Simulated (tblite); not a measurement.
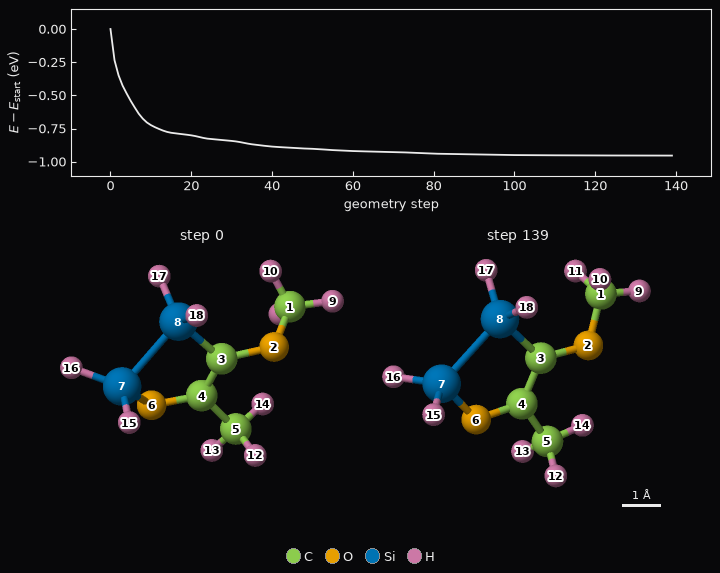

First and last geometry of a relaxation of C4H10O2Si2, with the history of the run. Style: ball-and-stick. Shown at a tilt.

Level of theory: GFN2-xTB geometry optimisation, gas phase (tblite 0.8.0). 

### Read the history and describe the run.

It converged. H11 moves most after the best rigid fit: 1.38 Å. Largest moves by element: H 1.38 Å, O 0.69 Å, C 0.39 Å, Si 0.21 Å. Some distances before and after: O6–Si7 1.734 → 1.647 Å, C3–Si8 1.824 → 1.892 Å, C3–C4 1.298 → 1.345 Å, C1–H9 1.132 → 1.090 Å. Among the angles between lasting bonds that change: O6–Si7–H16 115.0° → 105.1°, Si8–Si7–H15 111.0° → 120.3°, H17–Si8–H18 115.6° → 106.9°. Among other motions, torsion angles change about O2–C3 by about 60°, C4–C5 by about 40°, O6–Si7 by about 30°. Over 139 geometry steps the energy falls by 0.954 eV.

Run time: the GFN2-xTB geometry optimisation behind this (18 atoms in its input) took 2.1 s of wall time on one thread of Arm Neoverse N1, with a peak memory of 0.18 GiB. The host was shared with other jobs.
